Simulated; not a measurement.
# Metal on semiconductor: SiC/GaN/TiC

Is SiC/GaN/TiC a contact for electrons or for holes? The semiconductor is SiC zinc blende(111), undoped, with its far face capped by hydrogen, and the metal is TiC rock salt(111), with GaN wurtzite(0001) between them (whole bilayers). After relaxation the nearest pair at the metal is Ti–Ga at 2.92 Å, at a slant. The common net has a side of 3.097 Å, which strains the semiconductor by +0.0 %, the layer between by -3.8 % and the metal by +1.1 %, against typed lattice constants near PBE's. The first steps treat the bulk crystals alone.

Calculated with an electronic-structure code; PBE DFT, plane waves, PAW files, in the first sound run; inputs show where later runs differ.

### Step 1. The structure

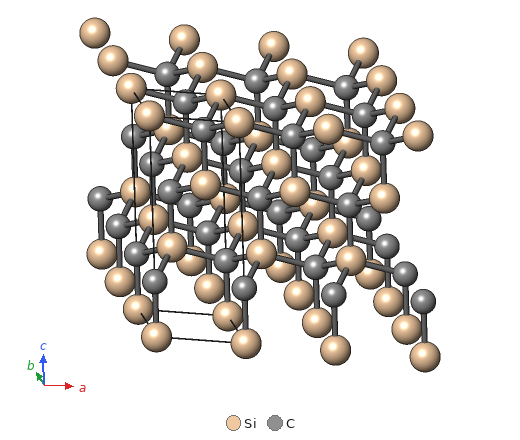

Start, viewed slightly off an axis; silicon light orange, carbon grey. 3×3×1 cells are drawn. Bonds to atoms that aren't drawn are left out. Some periodic images of atoms are drawn too.

### Step 2. The strained electrode, electrode SiC zinc blende(111)

The electrode is held to the junction's net and relaxed along the normal; its spacing is used for the ideal lead layers.

input.yaml

```yaml
crystal:
  lattice:
    - [3.097, 0.0, 0.0]
    - [-1.5485, 2.6820806755, 0.0]
    - [0.0, 0.0, 7.5866014998]
  atoms:
    - { symbol: Si, position: [0.0, 0.0, 0.0] }
    - { symbol: C, position: [0.0, 0.0, 0.25] }
    - { symbol: Si, position: [0.3333333333, 0.6666666667, 0.3333333333] }
    - { symbol: C, position: [0.3333333333, 0.6666666667, 0.5833333333] }
    - { symbol: Si, position: [0.6666666667, 0.3333333333, 0.6666666667] }
    - { symbol: C, position: [0.6666666667, 0.3333333333, 0.9166666667] }
kpoints:
  mp_grid: { grid: [12, 12, 4] }
scf:
  occupations: { method: fermi_dirac, width: 0.1 }
  max_iter: 150
hamiltonian:
  xc: pbe
relax:
  f_tol: 0.01
  max_steps: 40
  cell: { fix: [a, b, angles] }
```

The run is started by

```
dft run input.yaml --threads 4 --pin off --max-ram 12288MiB --backend cpu --events-out ev --progress --plain --runs-dir out
```

Numbers of over 12 decimals in the logs are rounded to 6 here.

Output:

```text
Engine: dft, aarch64-unknown-linux-gnu
Pseudopotentials: kind: paw
Pseudopotential: Si, paw, valence charge 4, recommended cutoff 420 eV (normal), Si.paw
Pseudopotential: C, paw, valence charge 4, recommended cutoff 420 eV (normal), C.paw
Functional definition: PBE
  parameter kappa = 0.804
  parameter beta = 0.066725
  exchange = pbe_x(kappa = kappa, mu = beta*pi^2/3)
  correlation = pbe_c(beta = beta)
Crystal: 6 atoms, lattice volume = 63.017 Å³
Basis set: ecut = 420 eV, 1225 PW (Γ), exchange–correlation on 48×48×108 points (8 copies of the dense FFT grid, shifted against one another)
Bands: 18, of which v1, the nominal top of the filled ones, is band 12 counted from 1 (11 counted from 0)
Symmetry: 18 space group operations
Space group: R3m (ITA 160), of the structure as read, at distance tolerance 4.0e-5 Å
k-points: 69 of 576 (time reversal used)
Non-local potential: Si, projectors of the file, l = 0: 2, l = 1: 2, l = 2: 2
Non-local potential: C, projectors of the file, l = 0: 2, l = 1: 2, l = 2: 1
PAW form: soft (Blöchl's): semilocal exchange-correlation on the pseudo side does not see the compensation charge
PAW one-centre angular grid: Si, 110 points (default); XC on 64 Gauss nodes
PAW one-centre angular grid: C, 110 points (default); XC on 64 Gauss nodes
Initial density: superposition of atomic densities (neutral atoms: chi_scale 0, normalization atom), corrected by the library's trained network
Initial wavefunctions: pseudopotential atomic-orbital guess
Functional: x = pbe(κ = 0.804, μ = 0.219515), c = pbe(β = 0.066725)
SCF iter   1: F=—  HF=-2661.480583 eV  |F-HF|=—  |Δ(HF+E_count)|=         —  Δρ=2.38e-3  dr2=3.80e-3  ethr=1.77e-3  ⟨swp⟩=5.7  Hψ=7146  notcnv=0
preconditioner: auto → none  [insulator: Δε(μ)=1.348 eV  Ē_g=11.854 eV  σ=0.100 eV  W_gap=1.00  n_scr=4 (ndim 8)  ℏωp=22.9 eV  f_vac=0.000  D(μ)=0.00/eV (n_scr^D=0)  ε∞_Penn≈4.7]
SCF iter   2: F=—  HF=-2661.480514 eV  |F-HF|=—  |Δ(HF+E_count)|=   6.86e-5  Δρ=5.54e-4  dr2=5.85e-5  ethr=1.58e-5  ⟨swp⟩=2.3  Hψ=2590  notcnv=0
SCF iter   3: F=—  HF=-2661.480679 eV  |F-HF|=—  |Δ(HF+E_count)|=   1.65e-4  Δρ=2.58e-4  dr2=1.20e-5  ethr=2.44e-7  ⟨swp⟩=2.8  Hψ=1980  notcnv=0
iter 4 did not close the SCF: its close was put off for the readings that it lacked (scf_convergence_deferred on its scf_iter line)
SCF iter   4: F=-2661.480725 eV  HF=-2661.480725 eV  |F-HF|=1.88e-7  |Δ(HF+E_count)|=   4.61e-5  Δρ=1.36e-5  dr2=5.17e-8  ethr=5.01e-8  ⟨swp⟩=2.0  Hψ=1946  notcnv=0
iter 5 did not close the SCF: its close was put off for the readings that it lacked (scf_convergence_deferred on its scf_iter line)
SCF iter   5: F=-2661.480725 eV  HF=-2661.480725 eV  |F-HF|=7.41e-10  |Δ(HF+E_count)|=   2.12e-7  Δρ=1.49e-6  dr2=9.24e-10  ethr=2.16e-10  ⟨swp⟩=2.0  Hψ=1968  notcnv=0
SCF iter   6: F=-2661.480725 eV  HF=-2661.480725 eV  |F-HF|=3.09e-11  |Δ(HF+E_count)|=  8.72e-10  Δρ=2.40e-7  dr2=2.16e-11  ethr=3.85e-12  ⟨swp⟩=1.4  Hψ=3467  notcnv=0
SCF 1 converged in 6 iterations: F = -2661.480725 eV  dr2 = 2.16e-11
  greatest PAW one-centre occupation: 0.643 electrons in one spin orbital (limit 2), on the C atom at site 5 (counted from 0), in its partial waves of l = 0
relax step   1: F+E_penalty+E_count = -2661.48072521 eV  Δ(F+E_penalty+E_count) = +0.000e0 eV  max|allowed force component| = 6.019e-4 eV/Å  Δτ_max = 0.0000 Å  P = -0.028 GPa  Ω = 63.017 Å³  fix = [a, b, alpha, beta, gamma]  reactions: a -0.015, b -0.015 GPa  (6 SCF iters, dr2 threshold 1.00e-7 eV, accepted)
Crystal: 6 atoms, lattice volume = 63.013 Å³
Initial density: handed on by an earlier stage of this run
Initial wavefunctions: those handed on with the density
iter 1 solved again at ethr=1.37e-9 eV; its pass at ethr=3.10e-3 eV (dr2=3.29e-7 eV) is discarded
SCF iter   1: F=—  HF=-2661.480711 eV  |F-HF|=—  |Δ(HF+E_count)|=         —  Δρ=2.20e-5  dr2=3.34e-7  ethr=1.37e-9  ⟨swp⟩=2.7  Hψ=6870  notcnv=0
preconditioner: auto → none  [insulator: Δε(μ)=1.373 eV  Ē_g=11.864 eV  σ=0.100 eV  W_gap=1.00  n_scr=4 (ndim 8)  ℏωp=22.9 eV  f_vac=0.000  D(μ)=0.00/eV (n_scr^D=0)  ε∞_Penn≈4.7]
SCF iter   2: F=—  HF=-2661.480735 eV  |F-HF|=—  |Δ(HF+E_count)|=   2.39e-5  Δρ=5.92e-6  dr2=1.72e-8  ethr=1.37e-9  ⟨swp⟩=2.0  Hψ=2070  notcnv=0
iter 3 did not close the SCF: its close was put off for the readings that it lacked (scf_convergence_deferred on its scf_iter line)
SCF iter   3: F=-2661.480735 eV  HF=-2661.480735 eV  |F-HF|=8.64e-11  |Δ(HF+E_count)|=   4.45e-9  Δρ=1.91e-6  dr2=1.30e-9  ethr=7.19e-11  ⟨swp⟩=2.1  Hψ=2054  notcnv=0
iter 4 did not close the SCF: its close was put off for the readings that it lacked (scf_convergence_deferred on its scf_iter line)
SCF iter   4: F=-2661.480735 eV  HF=-2661.480735 eV  |F-HF|=1.64e-11  |Δ(HF+E_count)|=  2.50e-11  Δρ=3.09e-7  dr2=2.37e-11  ethr=5.40e-12  ⟨swp⟩=2.0  Hψ=2072  notcnv=0
iter 5 did not close the SCF: its close was put off for the readings that it lacked (scf_convergence_deferred on its scf_iter line)
SCF iter   5: F=-2661.480735 eV  HF=-2661.480735 eV  |F-HF|=9.09e-13  |Δ(HF+E_count)|=  1.86e-11  Δρ=2.91e-8  dr2=3.26e-13  ethr=1.00e-12  ⟨swp⟩=1.0  Hψ=1242  notcnv=0
iter 6 did not close the SCF: its close was put off for the readings that it lacked (scf_convergence_deferred on its scf_iter line)
SCF iter   6: F=-2661.480735 eV  HF=-2661.480735 eV  |F-HF|=4.55e-13  |Δ(HF+E_count)|=  4.55e-13  Δρ=5.73e-9  dr2=1.10e-14  ethr=1.00e-12  ⟨swp⟩=1.0  Hψ=1242  notcnv=0
SCF iter   7: F=-2661.480735 eV  HF=-2661.480735 eV  |F-HF|=0.00e0  |Δ(HF+E_count)|=  1.36e-12  Δρ=1.24e-9  dr2=7.56e-16  ethr=1.00e-12  ⟨swp⟩=1.0  Hψ=2760  notcnv=0
SCF 2 converged in 7 iterations: F = -2661.480735 eV  dr2 = 7.56e-16
relax step   2: F+E_penalty+E_count = -2661.48073472 eV  Δ(F+E_penalty+E_count) = -9.504e-6 eV  max|allowed force component| = 1.022e-3 eV/Å  Δτ_max = 0.0000 Å  P = -0.011 GPa  Ω = 63.013 Å³  energy of the carried Pulay correction = +8.637e-6 eV  fix = [a, b, alpha, beta, gamma]  reactions: a -0.010, b -0.010 GPa  (7 SCF iters, dr2 threshold 7.10e-9 eV, accepted)
Initial wavefunctions: pseudopotential atomic-orbital guess (no wavefunctions were taken with the density)
iter 1 solved again at ethr=7.88e-8 eV; its pass at ethr=3.10e-3 eV (dr2=1.89e-5 eV) is discarded
SCF iter   1: F=—  HF=-2661.480711 eV  |F-HF|=—  |Δ(HF+E_count)|=         —  Δρ=4.10e-6  dr2=4.73e-9  ethr=7.88e-8  ⟨swp⟩=3.0  Hψ=10492  notcnv=0
eigensolver tolerance schedule: the retry pair's looser diagonalisation over-reported the residual by 3996.91 of it (diagonalisation noise at 0.11 of the residual, at the tolerance the schedule requests for it); recorded, not acted on — ethr = c·dr2/N_el stays at c = 1.0e-1
SCF iter   2: F=—  HF=-2661.480735 eV  |F-HF|=—  |Δ(HF+E_count)|=   2.40e-5  Δρ=2.24e-6  dr2=1.79e-9  ethr=1.97e-11  ⟨swp⟩=3.0  Hψ=2815  notcnv=0
SCF iter   3: F=—  HF=-2661.480735 eV  |F-HF|=—  |Δ(HF+E_count)|=  2.13e-10  Δρ=1.44e-6  dr2=6.54e-10  ethr=7.44e-12  ⟨swp⟩=1.0  Hψ=1242  notcnv=0
SCF iter   4: F=—  HF=-2661.480735 eV  |F-HF|=—  |Δ(HF+E_count)|=  4.27e-11  Δρ=9.20e-7  dr2=2.44e-10  ethr=2.73e-12  ⟨swp⟩=1.0  Hψ=1242  notcnv=0
SCF iter   5: F=—  HF=-2661.480735 eV  |F-HF|=—  |Δ(HF+E_count)|=  1.82e-12  Δρ=7.00e-7  dr2=1.37e-10  ethr=1.02e-12  ⟨swp⟩=1.0  Hψ=1242  notcnv=0
SCF iter   6: F=—  HF=-2661.480735 eV  |F-HF|=—  |Δ(HF+E_count)|=  9.09e-13  Δρ=5.39e-7  dr2=8.16e-11  ethr=1.00e-12  ⟨swp⟩=1.0  Hψ=1242  notcnv=0
iter 7 did not close the SCF: its close was put off for the readings that it lacked (scf_convergence_deferred on its scf_iter line)
SCF iter   7: F=-2661.480735 eV  HF=-2661.480735 eV  |F-HF|=1.82e-12  |Δ(HF+E_count)|=  9.09e-13  Δρ=2.86e-7  dr2=2.31e-11  ethr=1.00e-12  ⟨swp⟩=1.0  Hψ=1242  notcnv=0
iter 8 did not close the SCF: its close was put off for the readings that it lacked (scf_convergence_deferred on its scf_iter line)
SCF iter   8: F=-2661.480735 eV  HF=-2661.480735 eV  |F-HF|=4.55e-13  |Δ(HF+E_count)|=  9.09e-13  Δρ=1.04e-7  dr2=3.04e-12  ethr=1.00e-12  ⟨swp⟩=1.0  Hψ=1242  notcnv=0
iter 9 did not close the SCF: its close was put off for the readings that it lacked (scf_convergence_deferred on its scf_iter line)
SCF iter   9: F=-2661.480735 eV  HF=-2661.480735 eV  |F-HF|=4.55e-13  |Δ(HF+E_count)|=  9.09e-13  Δρ=3.64e-8  dr2=3.63e-13  ethr=1.00e-12  ⟨swp⟩=1.0  Hψ=1242  notcnv=0
iter 10 did not close the SCF: its close was put off for the readings that it lacked (scf_convergence_deferred on its scf_iter line)
SCF iter  10: F=-2661.480735 eV  HF=-2661.480735 eV  |F-HF|=1.36e-12  |Δ(HF+E_count)|=  4.55e-13  Δρ=3.81e-10  dr2=8.67e-17  ethr=1.00e-12  ⟨swp⟩=1.0  Hψ=1242  notcnv=0
SCF iter  11: F=-2661.480735 eV  HF=-2661.480735 eV  |F-HF|=9.09e-13  |Δ(HF+E_count)|=  9.09e-13  Δρ=4.02e-10  dr2=8.26e-17  ethr=1.00e-12  ⟨swp⟩=1.0  Hψ=2766  notcnv=0
SCF 3 converged in 11 iterations: F = -2661.480735 eV  dr2 = 8.26e-17
relax step   3: F+E_penalty+E_count = -2661.48073472 eV  Δ(F+E_penalty+E_count) = +2.274e-12 eV  max|allowed force component| = 1.022e-3 eV/Å  Δτ_max = 0.0000 Å  P = -0.012 GPa  Ω = 63.013 Å³  fix = [a, b, alpha, beta, gamma]  reactions: a -0.011, b -0.011 GPa  stress off target by 1.37e-2 GPa on what of the cell is left free  SCF on the basis re-selected at this cell (its energy is not comparable with the rows above)  (11 SCF iters)
basis re-selected at this cell: Δ(F+E_penalty+E_count) = +2.274e-12 eV, ΔP = -0.000 GPa vs the last step (what re-selecting the basis moved, of the pressure what is left beyond the Pulay correction that the steps carried, after the strain that the cell walked since its last selection, with what the two solves' SCF thresholds leave and, on support functions, any second-order correction that the steps lacked; it is no  [...]
SCF converged after 11 iterations
Free energy (F): -2661.480735 eV
Harris-Foulkes:  -2661.480735 eV  (|F-HF|=9.09e-13)
Internal energy: -2661.480680 eV  (E = F + TS)
E sigma→0 (E₀):  -2661.480708 eV
Entropy (-TS):   -0.000054 eV (-0.009 meV/atom)
Fermi energy:    10.071551 eV
--- Per-component energies (eV) ---
  E_band       = 82.509951
  E_kinetic    = 404.742827
  E_local      = -315.956988  (includes V_loc(G=0)·N_el)
  E_nonlocal   = 154.990211
  E_hartree    = 96.611039
  E_xc         = -315.708293
  E_vxc        = -327.066085  (∫ρ·V_xc dr)
  E_paw        = -1836.062422  (= ΣΔE_a)
  E_vpaw       = -27.422126  (= ΣTr[D̂ρ^β])
  E_aug_tail   = 0.000034  (compensation charges beyond the density's cutoff)
  E_ewald      = -850.097088
  E_smearing   = -0.000054  (= −TS)
  E_closure    = 0.000000  (closes the sum)
  Σ components = -2661.480735   (vs F -2661.480735, Δ=0.00e0)
--- Forces (eV/Å), atoms counted from 1 ---
  atom   1  Si    -0.00000000     0.00000000     0.00102225
  atom   2  C      0.00000000    -0.00000000    -0.00102214
  atom   3  Si    -0.00000000     0.00000000     0.00102225
  atom   4  C      0.00000000    -0.00000000    -0.00102214
  atom   5  Si    -0.00000000     0.00000000     0.00102225
  atom   6  C      0.00000000    -0.00000000    -0.00102214
  max |Σ_I F_I| component: 3.54e-7 eV/Å
--- Stress (GPa, compression-positive) ---
       -0.010601       0.000000      -0.000000
        0.000000      -0.010601      -0.000000
       -0.000000      -0.000000      -0.013740
  P = ⅓ Tr σ = -0.0116 GPa (-0.116 kbar)
--- Relaxed structure (2 steps of the walk, 2 accepted, 1 SCFs on fresh bases) ---
  F+E_penalty+E_count = -2661.48073472 eV   max|allowed force component| = 1.022e-3 eV/Å   (the final SCF, on the basis selected at the relaxed cell)
  cell:  # Å, volume = 63.0125 Å³
    - [3.097000, 0, 0]
    - [-1.548500, 2.682081, 0]
    - [0, 0, 7.586017]
  atoms:
    - { symbol: Si, position: [0, 0, -3.873759538431512e-6] }
    - { symbol: C, position: [0, 0, 0.250004] }
    - { symbol: Si, position: [0.333333, 0.666667, 0.333329] }
    - { symbol: C, position: [0.333333, 0.666667, 0.583337] }
    - { symbol: Si, position: [0.666667, 0.333333, 0.666663] }
    - { symbol: C, position: [0.666667, 0.333333, 0.916671] }
```

Run time: 6.2 s. Hardware: 4 threads of Arm Neoverse V1, shared host; peak memory 0.43 GiB.

Little changed from the start: no atom moved by 0.005 Å and no cell edge by 0.1 %.

Numbers from this step:

```yaml
free_energy: -2661.4807 eV
fermi_energy: 10.07 eV
pressure: -0.01165 GPa
```

### Step 3. Layer spacing of the electrode, electrode TiC rock salt(111)

System of this step: TiC. It takes space group R-3m (No. 166, trigonal). The conventional cell has a = 3.097 Å, b = 3.097 Å, c = 7.439 Å, α = 90.00°, β = 90.00°, γ = 120.00°. Ti has 6 C at 2.18 Å nearest. C has 6 Ti at 2.18 Å nearest. Farther neighbours are not listed.

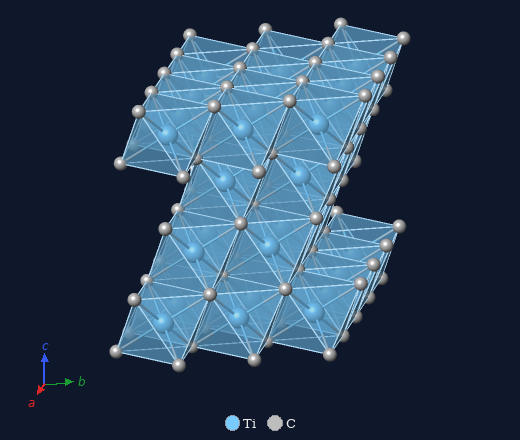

The cell of this step (titanium blue, carbon light grey). 3×2×1 cells are drawn. Some periodic images of atoms are drawn too.

The electrode is held to the junction's net and relaxed along the normal; its spacing is used for the ideal lead layers.

input.yaml, the sections that differ from step 2:

```yaml
crystal:
  lattice:
    - [3.097, 0.0, 0.0]
    - [-1.5485, 2.6820806755, 0.0]
    - [0.0, 0.0, 7.4393771811]
  atoms:
    - { symbol: Ti, position: [0.0, 0.0, 0.0] }
    - { symbol: C, position: [0.3333333333, 0.6666666667, 0.1666666667] }
    - { symbol: Ti, position: [0.6666666667, 0.3333333333, 0.3333333333] }
    - { symbol: C, position: [0.0, 0.0, 0.5] }
    - { symbol: Ti, position: [0.3333333333, 0.6666666667, 0.6666666667] }
    - { symbol: C, position: [0.6666666667, 0.3333333333, 0.8333333333] }
# kpoints, scf, hamiltonian, relax: as in step 2
```

Output:

```text
[...]
Crystal: 6 atoms, lattice volume = 61.794 Å³
Basis set: ecut = 420 eV, 1213 PW (Γ), exchange–correlation on 48×48×100 points (8 copies of the dense FFT grid, shifted against one another)
Bands: 30, of which v1, the nominal top of the filled ones, is band 24 counted from 1 (23 counted from 0)
Symmetry: 36 space group operations
[...]
k-points: 69 of 576
[...]
SCF iter   1: F=—  HF=-8256.808493 eV  |F-HF|=—  |Δ(HF+E_count)|=         —  Δρ=3.70e-3  dr2=5.68e-3  ethr=1.77e-3  ⟨swp⟩=4.0  Hψ=7788  notcnv=0
[...]
SCF iter   6: F=-8256.807477 eV  HF=-8256.807477 eV  |F-HF|=1.86e-9  |Δ(HF+E_count)|=   4.18e-9  Δρ=7.70e-6  dr2=2.37e-8  ethr=2.08e-10  ⟨swp⟩=4.0  Hψ=6144  notcnv=0
SCF 1 converged in 6 iterations: F = -8256.807477 eV  dr2 = 2.37e-8
[...]
relax step   1: F+E_penalty+E_count = -8256.80747747 eV  Δ(F+E_penalty+E_count) = +0.000e0 eV  max|allowed force component| = 8.708e-26 eV/Å  Δτ_max = 0.0000 Å  P = -3.075 GPa  Ω = 61.794 Å³  fix = [a, b, alpha, beta, gamma]  reactions: a -5.191, b -5.191 GPa  (6 SCF iters, dr2 threshold 1.00e-7 eV, accepted)
Crystal: 6 atoms, lattice volume = 61.998 Å³
[...]
SCF iter   4: F=-8256.807657 eV  HF=-8256.807657 eV  |F-HF|=1.47e-7  |Δ(HF+E_count)|=   8.55e-7  Δρ=2.99e-5  dr2=4.21e-7  ethr=1.25e-9  ⟨swp⟩=3.0  Hψ=7257  notcnv=0
SCF 2 converged in 4 iterations: F = -8256.807657 eV  dr2 = 4.21e-7
relax step   2: F+E_penalty+E_count = -8256.80765689 eV  Δ(F+E_penalty+E_count) = -1.794e-4 eV  max|allowed force component| = 8.669e-26 eV/Å  Δτ_max = 0.0000 Å  P = -3.861 GPa  Ω = 61.998 Å³  energy of the carried Pulay correction = -3.352e-4 eV  fix = [a, b, alpha, beta, gamma]  reactions: a -5.620, b -5.620 GPa  (4 SCF iters, dr2 threshold 6.00e-7 eV, accepted)
Crystal: 6 atoms, lattice volume = 61.952 Å³
[...]
SCF iter   3: F=-8256.807784 eV  HF=-8256.807784 eV  |F-HF|=3.26e-8  |Δ(HF+E_count)|=   1.52e-7  Δρ=2.23e-5  dr2=1.60e-7  ethr=6.14e-10  ⟨swp⟩=4.0  Hψ=6235  notcnv=0
SCF 3 converged in 3 iterations: F = -8256.807784 eV  dr2 = 1.60e-7
relax step   3: F+E_penalty+E_count = -8256.80778402 eV  Δ(F+E_penalty+E_count) = -1.271e-4 eV  max|allowed force component| = 6.047e-26 eV/Å  Δτ_max = 0.0000 Å  P = -3.683 GPa  Ω = 61.952 Å³  energy of the carried Pulay correction = -2.586e-4 eV  fix = [a, b, alpha, beta, gamma]  reactions: a -5.523, b -5.523 GPa  (3 SCF iters, dr2 threshold 2.95e-7 eV, accepted)
[...]
SCF iter   5: F=-8256.808040 eV  HF=-8256.808040 eV  |F-HF|=5.46e-12  |Δ(HF+E_count)|=  4.00e-11  Δρ=2.56e-7  dr2=3.61e-11  ethr=1.00e-12  ⟨swp⟩=4.0  Hψ=6462  notcnv=0
SCF 4 converged in 5 iterations: F = -8256.808040 eV  dr2 = 3.61e-11
relax step   4: F+E_penalty+E_count = -8256.80804003 eV  Δ(F+E_penalty+E_count) = -2.560e-4 eV  max|allowed force component| = 6.210e-26 eV/Å  Δτ_max = 0.0000 Å  P = -3.678 GPa  Ω = 61.952 Å³  fix = [a, b, alpha, beta, gamma]  reactions: a -5.521, b -5.521 GPa  stress off target by 7.76e-3 GPa on what of the cell is left free  SCF on the basis re-selected at this cell (its energy is not comparable with the rows above)  (5 SCF iters)
basis re-selected at this cell: Δ(F+E_penalty+E_count) = -2.560e-4 eV, ΔP = +0.005 GPa vs the last step (what re-selecting the basis moved, of the pressure what is left beyond the Pulay correction that the steps carried, after the strain that the cell walked since its last selection, with what the two solves' SCF thresholds leave and, on support functions, any second-order correction that the steps lacked; it is no m [...]
SCF converged after 5 iterations
Free energy (F): -8256.808040 eV
[...]
Internal energy: -8256.777541 eV  (E = F + TS)
E sigma→0 (E₀):  -8256.792790 eV
Entropy (-TS):   -0.030499 eV (-5.083 meV/atom)
Fermi energy:    14.437172 eV
[...]
--- Stress (GPa, compression-positive) ---
       -5.520567       0.000000       0.000000
        0.000000      -5.520567       0.000000
        0.000000       0.000000       0.007762
  P = ⅓ Tr σ = -3.6778 GPa (-36.778 kbar)
--- Relaxed structure (3 steps of the walk, 3 accepted, 1 SCFs on fresh bases) ---
[...]
cell:  # Å, volume = 61.9516 Å³
    - [3.097000, 0, 0]
    - [-1.548500, 2.682081, 0]
    - [0, 0, 7.458290]
  atoms:
    - { symbol: Ti, position: [0, 0, 0] }
    - { symbol: C, position: [0.333333, 0.666667, 0.166667] }
    - { symbol: Ti, position: [0.666667, 0.333333, 0.333333] }
    - { symbol: C, position: [0, 0, 0.5] }
    - { symbol: Ti, position: [0.333333, 0.666667, 0.666667] }
    - { symbol: C, position: [0.666667, 0.333333, 0.833333] }
```

Wall time 5.6 s (4 threads); peak memory 0.44 GiB; 21 s of CPU time.

Relaxation path:

```
step  energy less that of the first step (eV)  largest force component (eV/Å)  pressure (GPa)  volume (Å³)
   1                                   0.0000                          0.0000           -3.08        61.79
   2                                  -0.0002                          0.0000           -3.86        62.00
   3                                  -0.0003                          0.0000           -3.68        61.95
  4*                                  -0.0006                          0.0000           -3.68        61.95
```

Relaxation steps marked * repeat the geometry before them on a plane-wave basis chosen anew for their cell, so energy and pressure can jump there.

The run keeps the 36 symmetry operations that it works with, so distortions that break them were not tested.

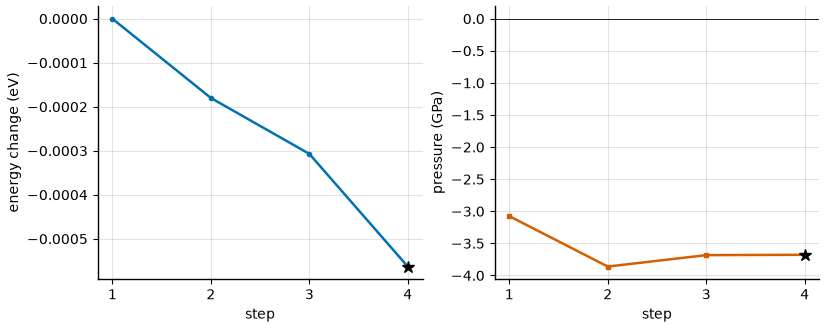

Energy and pressure along the relaxation. Stars mark steps on a basis chosen anew.

```
conventional cell, symmetrised  before  after  change
                         a (Å)   3.097  3.097  -0.0 %
                         b (Å)   3.097  3.097  -0.0 %
                         c (Å)   7.439  7.458  +0.3 %
              volume (Å³/atom)   10.30  10.33  +0.3 %
```

Final coordinates:

```xyz
6
Lattice="3.0970 0.0000 0.0000 -1.5485 2.6821 0.0000 0.0000 0.0000 7.4583" Properties=species:S:1:pos:R:3 pbc="T T T"
Ti    0.0000    0.0000    0.0000
C     0.0000    1.7881    1.2430
Ti    1.5485    0.8940    2.4861
C     0.0000    0.0000    3.7291
Ti    0.0000    1.7881    4.9722
C     1.5485    0.8940    6.2152
```

Numbers from this step:

```yaml
free_energy: -8256.8080 eV
fermi_energy: 14.44 eV
pressure: -3.678 GPa
```

The cell grew by 0.3 % in volume.

(Continued in part 2 of 4.)

[Logs are printed without paths, hosts, clocks, repeated set-up lines and the standing remarks that a program may print on its own settings, such as how far it seeks lower states.]

[Hosts, paths, dates, database ids (printed as entryN), source tags and the programs' standing remarks are cut or masked in the printed files.]
